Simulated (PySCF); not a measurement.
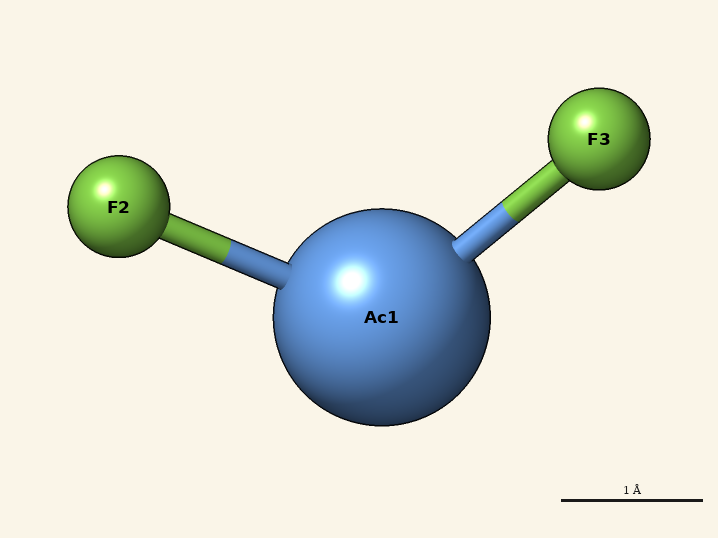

Orthographic view with a scale bar. Charge +1, singlet. Computed geometry: PBE/RSC97/def2-SVP with core potentials optimisation.

Give an XYZ file in the frame of the picture: x to the right, y up, z towards the viewer, origin at the mean of the atomic positions.

```xyz
3
AcF2
Ac   0.11  -0.69  -0.41
F   -1.77   0.10   0.15
F    1.66   0.58   0.25
```

The search tried a few shapes and spins; others may lie lower.

Run time: the calculation behind this (3 atoms in its input) took 34 s (wall time) on 4 threads (processor not recorded).
